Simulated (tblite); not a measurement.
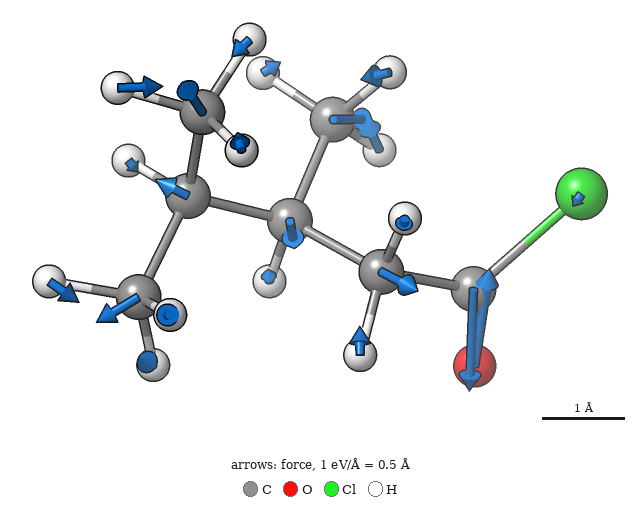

Starting geometry of C7H13ClO with the computed forces as blue arrows. Style: ball-and-stick. Shown at a tilt.

Method: GFN2-xTB geometry optimisation, gas phase (tblite). 

**What follows when this structure is relaxed?**

It isn't relaxed: the largest force vector, on the O atom, is 2.92 eV/Å. The final displacements have little in common with the starting forces (cosine between the two patterns 0.19). After 158 geometry steps the energy has fallen by 13.7 kcal/mol. The atom that moves furthest after the best rigid fit is the Cl atom (1.79 Å). By element the largest moves are Cl 1.79 Å, H 0.78 Å, O 0.49 Å, C 0.34 Å. Among the contacts that change: C–C 1.489 → 1.542 Å, C–H 1.132 → 1.087 Å, C–O 1.227 → 1.182 Å, C–C 1.503 → 1.528 Å. Bond angles that change, for instance: C–C–O 121.9° → 129.8°, C–C–C 105.9° → 112.2°, H–C–H 114.7° → 108.4°. Among other motions, groups turn about C–C by about 70°, C–C by about 25°, C–C by about 20°.

Time and hardware: the GFN2-xTB geometry optimisation behind this (22 atoms in its input) took 1.4 s on one thread of Arm Neoverse V1, with a peak memory of 0.18 GiB. The host was shared with other jobs, which can slow a run.
